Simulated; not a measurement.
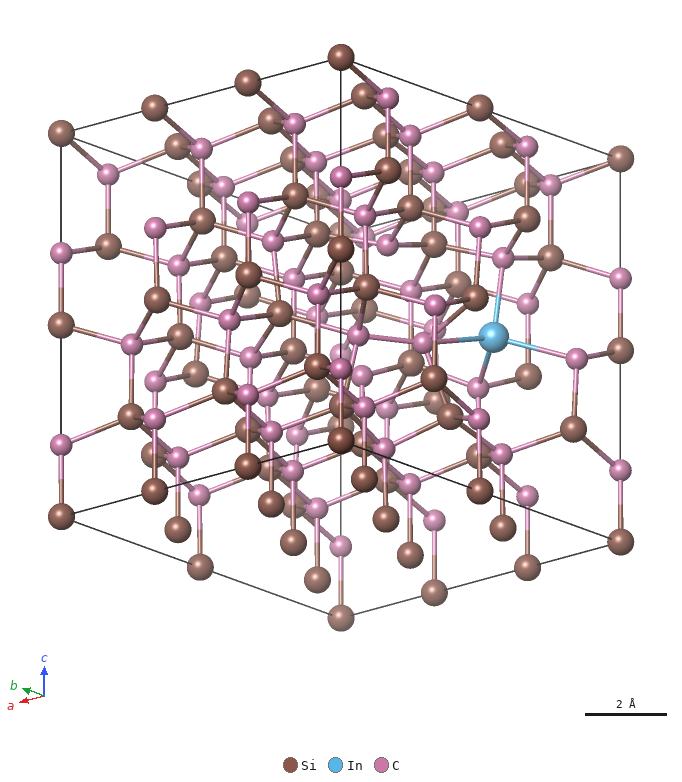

Figure 1. The starting structure (ball-and-stick view of the cell of the calculation, seen at an oblique angle). An atom can appear more than once, as a periodic image.

## Run report: InSi46C48, nudged elastic band (part 1 of 6)

- system: InSi46C48 (defect cell, 95 atoms in the cell)
- method: DFT, PBEsol, PAW, plane waves

**The input**
```yaml
crystal:
  lattice:
    - [9.234204, 0.000000, 0.000000]
    - [0.000000, 10.662740, 0.000000]
    - [0.000000, 0.000000, 10.075947]
  atoms:
    - { symbol: Si, position: [0.998832, 0.000193, 0.499596] }
    - { symbol: Si, position: [0.332530, 0.995943, 0.499654] }
    - { symbol: Si, position: [0.007447, 0.511080, 0.503503] }
    - { symbol: Si, position: [0.661253, 0.994382, 0.500404] }
    - { symbol: Si, position: [0.502320, 0.245093, 0.501867] }
    - { symbol: Si, position: [0.158293, 0.748786, 0.498452] }
    - { symbol: Si, position: [0.836369, 0.247869, 0.500488] }
    - { symbol: Si, position: [0.672155, 0.496848, 0.500332] }
    - { symbol: Si, position: [0.485881, 0.731130, 0.499314] }
    - { symbol: Si, position: [0.822429, 0.750805, 0.500971] }
    - { symbol: Si, position: [0.999988, 0.167126, 0.250509] }
    - { symbol: Si, position: [0.338425, 0.165119, 0.248719] }
    - { symbol: Si, position: [0.178202, 0.429834, 0.249193] }
    - { symbol: Si, position: [0.996985, 0.669126, 0.248953] }
    - { symbol: Si, position: [0.667878, 0.166101, 0.250728] }
    - { symbol: Si, position: [0.504380, 0.415080, 0.246519] }
    - { symbol: Si, position: [0.329107, 0.664272, 0.245838] }
    - { symbol: Si, position: [0.165858, 0.916795, 0.248845] }
    - { symbol: Si, position: [0.838112, 0.416150, 0.250090] }
    - { symbol: Si, position: [0.664878, 0.665346, 0.249004] }
    - { symbol: Si, position: [0.497947, 0.914686, 0.250686] }
    - { symbol: Si, position: [0.832028, 0.917038, 0.249836] }
    - { symbol: Si, position: [0.165187, 0.083510, 0.752654] }
    - { symbol: Si, position: [0.999844, 0.333600, 0.755074] }
    - { symbol: Si, position: [0.498361, 0.081460, 0.750300] }
    - { symbol: Si, position: [0.334750, 0.330741, 0.755874] }
    - { symbol: Si, position: [0.166786, 0.583366, 0.750398] }
    - { symbol: Si, position: [0.997319, 0.833224, 0.748944] }
    - { symbol: Si, position: [0.831989, 0.082419, 0.749834] }
    - { symbol: Si, position: [0.667343, 0.331647, 0.749788] }
    - { symbol: Si, position: [0.502251, 0.581461, 0.749747] }
    - { symbol: Si, position: [0.330436, 0.831764, 0.748941] }
    - { symbol: Si, position: [0.833304, 0.582889, 0.750348] }
    - { symbol: Si, position: [0.662452, 0.831695, 0.749124] }
    - { symbol: Si, position: [0.998758, 0.999515, 0.000250] }
    - { symbol: Si, position: [0.332425, 0.998835, 0.999700] }
    - { symbol: Si, position: [0.167415, 0.251722, 0.003219] }
    - { symbol: Si, position: [0.001019, 0.500789, 0.000817] }
    - { symbol: Si, position: [0.665308, 0.999416, 0.000189] }
    - { symbol: Si, position: [0.502094, 0.248774, 0.999759] }
    - { symbol: Si, position: [0.337381, 0.500084, 0.994765] }
    - { symbol: Si, position: [0.164698, 0.750270, 0.998536] }
    - { symbol: Si, position: [0.832874, 0.249874, 0.000826] }
    - { symbol: Si, position: [0.669156, 0.499312, 0.999457] }
    - { symbol: Si, position: [0.498617, 0.749311, 0.999795] }
    - { symbol: Si, position: [0.831528, 0.750167, 0.998959] }
    - { symbol: In, position: [0.179088, 0.273348, 0.497735], spin: 0.125 }
    - { symbol: C, position: [0.999177, 0.000031, 0.186886] }
    - { symbol: C, position: [0.332891, 0.998676, 0.185772] }
    - { symbol: C, position: [0.169440, 0.254787, 0.194991] }
    - { symbol: C, position: [0.002920, 0.502596, 0.187962] }
    - { symbol: C, position: [0.665032, 0.999284, 0.188163] }
    - { symbol: C, position: [0.503362, 0.248604, 0.184985] }
    - { symbol: C, position: [0.342426, 0.501614, 0.178832] }
    - { symbol: C, position: [0.164172, 0.750538, 0.185068] }
    - { symbol: C, position: [0.833858, 0.250060, 0.187128] }
    - { symbol: C, position: [0.671443, 0.499401, 0.186441] }
    - { symbol: C, position: [0.497653, 0.748845, 0.188074] }
    - { symbol: C, position: [0.830467, 0.750744, 0.186349] }
    - { symbol: C, position: [0.998841, 0.999815, 0.687355] }
    - { symbol: C, position: [0.331100, 0.998877, 0.687572] }
    - { symbol: C, position: [0.166623, 0.251623, 0.707613], spin: 0.125 }
    - { symbol: C, position: [0.000801, 0.500346, 0.689017] }
    - { symbol: C, position: [0.664367, 0.998024, 0.687169] }
    - { symbol: C, position: [0.500150, 0.247987, 0.688683] }
    - { symbol: C, position: [0.334496, 0.497544, 0.709936], spin: 0.125 }
    - { symbol: C, position: [0.163560, 0.749103, 0.685851] }
    - { symbol: C, position: [0.834532, 0.249400, 0.688070] }
    - { symbol: C, position: [0.668492, 0.498123, 0.686883] }
    - { symbol: C, position: [0.495645, 0.746235, 0.685659] }
    - { symbol: C, position: [0.829553, 0.749258, 0.687460] }
    - { symbol: C, position: [0.992747, 0.162542, 0.433474], spin: 0.125 }
    - { symbol: C, position: [0.352918, 0.155483, 0.430842], spin: 0.125 }
    - { symbol: C, position: [0.206754, 0.496771, 0.429411], spin: 0.125 }
    - { symbol: C, position: [0.988425, 0.673471, 0.436757] }
    - { symbol: C, position: [0.670306, 0.163135, 0.438746] }
    - { symbol: C, position: [0.521742, 0.402312, 0.430255], spin: 0.125 }
    - { symbol: C, position: [0.300432, 0.636698, 0.430617], spin: 0.125 }
    - { symbol: C, position: [0.165198, 0.914981, 0.436912] }
    - { symbol: C, position: [0.846277, 0.415934, 0.438135] }
    - { symbol: C, position: [0.660026, 0.661641, 0.437030] }
    - { symbol: C, position: [0.493818, 0.903494, 0.438537] }
    - { symbol: C, position: [0.830365, 0.915822, 0.437723] }
    - { symbol: C, position: [0.165680, 0.083120, 0.941708] }
    - { symbol: C, position: [0.998869, 0.334513, 0.942527] }
    - { symbol: C, position: [0.499166, 0.082160, 0.937726] }
    - { symbol: C, position: [0.336287, 0.332137, 0.942943] }
    - { symbol: C, position: [0.167370, 0.583519, 0.938811] }
    - { symbol: C, position: [0.997958, 0.833200, 0.936575] }
    - { symbol: C, position: [0.832090, 0.082968, 0.938164] }
    - { symbol: C, position: [0.667466, 0.332969, 0.937114] }
    - { symbol: C, position: [0.504411, 0.583705, 0.937581] }
    - { symbol: C, position: [0.331957, 0.832257, 0.936762] }
    - { symbol: C, position: [0.834618, 0.583556, 0.937797] }
    - { symbol: C, position: [0.664301, 0.832934, 0.937360] }
  symmetry: { detect: false }
kpoints:
  mp_grid: { grid: [1, 1, 1], shift: [0.25, 0.25, 0.25] }
hamiltonian:
  xc: pbesol
magnetization:
  spin_polarized: true
scf:
  occupations: { method: fermi_dirac, width: 0.01 }
neb:
  images: 5
  f_tol: 0.06
  max_iterations: 90
  relax_end_points: true
  final_atoms:
    - { symbol: Si, position: [0.998832, 0.000193, 0.499596] }
    - { symbol: Si, position: [0.332530, 0.995943, 0.499654] }
    - { symbol: Si, position: [0.007447, 0.511080, 0.503503] }
    - { symbol: Si, position: [0.661253, 0.994382, 0.500404] }
    - { symbol: Si, position: [0.502320, 0.245093, 0.501867] }
    - { symbol: Si, position: [0.158293, 0.748786, 0.498452] }
    - { symbol: Si, position: [0.836369, 0.247869, 0.500488] }
    - { symbol: Si, position: [0.672155, 0.496848, 0.500332] }
    - { symbol: Si, position: [0.485881, 0.731130, 0.499314] }
    - { symbol: Si, position: [0.822429, 0.750805, 0.500971] }
    - { symbol: Si, position: [0.999988, 0.167126, 0.250509] }
    - { symbol: Si, position: [0.338425, 0.165119, 0.248719] }
    - { symbol: Si, position: [0.178202, 0.429834, 0.249193] }
    - { symbol: Si, position: [0.996985, 0.669126, 0.248953] }
    - { symbol: Si, position: [0.667878, 0.166101, 0.250728] }
    - { symbol: Si, position: [0.504380, 0.415080, 0.246519] }
    - { symbol: Si, position: [0.329107, 0.664272, 0.245838] }
    - { symbol: Si, position: [0.165858, 0.916795, 0.248845] }
    - { symbol: Si, position: [0.838112, 0.416150, 0.250090] }
    - { symbol: Si, position: [0.664878, 0.665346, 0.249004] }
    - { symbol: Si, position: [0.497947, 0.914686, 0.250686] }
    - { symbol: Si, position: [0.832028, 0.917038, 0.249836] }
    - { symbol: Si, position: [0.165187, 0.083510, 0.752654] }
    - { symbol: Si, position: [0.999844, 0.333600, 0.755074] }
    - { symbol: Si, position: [0.498361, 0.081460, 0.750300] }
    - { symbol: Si, position: [0.334750, 0.330741, 0.755874] }
    - { symbol: Si, position: [0.166786, 0.583366, 0.750398] }
    - { symbol: Si, position: [0.997319, 0.833224, 0.748944] }
    - { symbol: Si, position: [0.831989, 0.082419, 0.749834] }
    - { symbol: Si, position: [0.667343, 0.331647, 0.749788] }
    - { symbol: Si, position: [0.502251, 0.581461, 0.749747] }
    - { symbol: Si, position: [0.330436, 0.831764, 0.748941] }
    - { symbol: Si, position: [0.833304, 0.582889, 0.750348] }
    - { symbol: Si, position: [0.662452, 0.831695, 0.749124] }
    - { symbol: Si, position: [0.998758, 0.999515, 0.000250] }
    - { symbol: Si, position: [0.332425, 0.998835, 0.999700] }
    - { symbol: Si, position: [0.167415, 0.251722, 0.003219] }
    - { symbol: Si, position: [0.001019, 0.500789, 0.000817] }
    - { symbol: Si, position: [0.665308, 0.999416, 0.000189] }
    - { symbol: Si, position: [0.502094, 0.248774, 0.999759] }
    - { symbol: Si, position: [0.337381, 0.500084, 0.994765] }
    - { symbol: Si, position: [0.164698, 0.750270, 0.998536] }
    - { symbol: Si, position: [0.832874, 0.249874, 0.000826] }
    - { symbol: Si, position: [0.669156, 0.499312, 0.999457] }
    - { symbol: Si, position: [0.498617, 0.749311, 0.999795] }
    - { symbol: Si, position: [0.831528, 0.750167, 0.998959] }
    - { symbol: In, position: [0.333330, 0.500000, 0.499840], spin: 0.125 }
    - { symbol: C, position: [0.999177, 0.000031, 0.186886] }
    - { symbol: C, position: [0.332891, 0.998676, 0.185772] }
    - { symbol: C, position: [0.169440, 0.254787, 0.194991] }
    - { symbol: C, position: [0.002920, 0.502596, 0.187962] }
    - { symbol: C, position: [0.665032, 0.999284, 0.188163] }
    - { symbol: C, position: [0.503362, 0.248604, 0.184985] }
    - { symbol: C, position: [0.342426, 0.501614, 0.178832] }
    - { symbol: C, position: [0.164172, 0.750538, 0.185068] }
    - { symbol: C, position: [0.833858, 0.250060, 0.187128] }
    - { symbol: C, position: [0.671443, 0.499401, 0.186441] }
    - { symbol: C, position: [0.497653, 0.748845, 0.188074] }
    - { symbol: C, position: [0.830467, 0.750744, 0.186349] }
    - { symbol: C, position: [0.998841, 0.999815, 0.687355] }
    - { symbol: C, position: [0.331100, 0.998877, 0.687572] }
    - { symbol: C, position: [0.166623, 0.251623, 0.707613], spin: 0.125 }
    - { symbol: C, position: [0.000801, 0.500346, 0.689017] }
    - { symbol: C, position: [0.664367, 0.998024, 0.687169] }
    - { symbol: C, position: [0.500150, 0.247987, 0.688683] }
    - { symbol: C, position: [0.334496, 0.497544, 0.709936], spin: 0.125 }
    - { symbol: C, position: [0.163560, 0.749103, 0.685851] }
    - { symbol: C, position: [0.834532, 0.249400, 0.688070] }
    - { symbol: C, position: [0.668492, 0.498123, 0.686883] }
    - { symbol: C, position: [0.495645, 0.746235, 0.685659] }
    - { symbol: C, position: [0.829553, 0.749258, 0.687460] }
    - { symbol: C, position: [0.992747, 0.162542, 0.433474], spin: 0.125 }
    - { symbol: C, position: [0.352918, 0.155483, 0.430842], spin: 0.125 }
    - { symbol: C, position: [0.206754, 0.496771, 0.429411], spin: 0.125 }
    - { symbol: C, position: [0.988425, 0.673471, 0.436757] }
    - { symbol: C, position: [0.670306, 0.163135, 0.438746] }
    - { symbol: C, position: [0.521742, 0.402312, 0.430255], spin: 0.125 }
    - { symbol: C, position: [0.300432, 0.636698, 0.430617], spin: 0.125 }
    - { symbol: C, position: [0.165198, 0.914981, 0.436912] }
    - { symbol: C, position: [0.846277, 0.415934, 0.438135] }
    - { symbol: C, position: [0.660026, 0.661641, 0.437030] }
    - { symbol: C, position: [0.493818, 0.903494, 0.438537] }
    - { symbol: C, position: [0.830365, 0.915822, 0.437723] }
    - { symbol: C, position: [0.165680, 0.083120, 0.941708] }
    - { symbol: C, position: [0.998869, 0.334513, 0.942527] }
    - { symbol: C, position: [0.499166, 0.082160, 0.937726] }
    - { symbol: C, position: [0.336287, 0.332137, 0.942943] }
    - { symbol: C, position: [0.167370, 0.583519, 0.938811] }
    - { symbol: C, position: [0.997958, 0.833200, 0.936575] }
    - { symbol: C, position: [0.832090, 0.082968, 0.938164] }
    - { symbol: C, position: [0.667466, 0.332969, 0.937114] }
    - { symbol: C, position: [0.504411, 0.583705, 0.937581] }
    - { symbol: C, position: [0.331957, 0.832257, 0.936762] }
    - { symbol: C, position: [0.834618, 0.583556, 0.937797] }
    - { symbol: C, position: [0.664301, 0.832934, 0.937360] }
```

Launched with:
```bash
dft run in.yaml --threads 4 --pin off --max-ram 38950MiB --runs-dir r --events-out ev --progress --plain --backend cuda --devices 0, --max-vram 37GiB
```

**What the program printed**
```
Pseudopotentials: kind: paw
Functional definition: PBEsol
  exchange = pbesol_x
  correlation = pbesol_c
parallel-image band execution: 3 concurrent image workers
NEB image 0
Crystal: 95 atoms, lattice volume = 992.097 Å³
Basis set: ecut = 420 eV, 19405 PW (Γ), exchange–correlation on 128×144×144 points (8 copies of the dense FFT grid, shifted against one another)
Bands: 290, of which v1, the nominal top of the filled ones, is band 195 counted from 1 (194 counted from 0)
Symmetry: 1 space group operations
k-points: 1
Non-local potential: Si, projectors of the file, l = 0: 2, l = 1: 2, l = 2: 2
Non-local potential: In, projectors of the file, l = 0: 2, l = 1: 2, l = 2: 2, l = 3: 2
Non-local potential: C, projectors of the file, l = 0: 2, l = 1: 2, l = 2: 1
PAW form: soft (Blöchl's): semilocal exchange-correlation on the pseudo side does not see the compensation charge
PAW frozen core: Si, regenerated for the run's functional, and the local potential with it (the file was generated under x = pbe(κ = 0.804, μ = 0.2195149727645171), c = pbe(β = 0.06672455060314922))
PAW frozen core: In, regenerated for the run's functional, and the local potential with it (the file was generated under x = pbe(κ = 0.804, μ = 0.2195149727645171), c = pbe(β = 0.06672455060314922))
PAW frozen core: C, regenerated for the run's functional, and the local potential with it (the file was generated under x = pbe(κ = 0.804, μ = 0.2195149727645171), c = pbe(β = 0.06672455060314922))
PAW one-centre angular grid: Si, 110 points (default); XC on 64 Gauss nodes
PAW one-centre angular grid: In, 590 points (default); XC on 64 Gauss nodes
PAW one-centre angular grid: C, 110 points (default); XC on 64 Gauss nodes
Initial density: superposition of atomic densities (chi_scale 0.1, normalization cell, long waves kept (reshape's long-wave potential 0.23 eV rms))
Starting moments: Σ|m| = 1 μB on 8 of 95 sites
Initial wavefunctions: pseudopotential atomic-orbital guess
Functional: x = pbesol(κ = 0.804, μ = 0.12345679012345678), c = pbesol(β = 0.046)
```

Cost: the PBEsol path search behind this (95 atoms in its input) took 5.3 min (wall time) on one NVIDIA H100 GPU, with 4 threads of AMD EPYC 7R13. The host was shared, and the program was a development build.
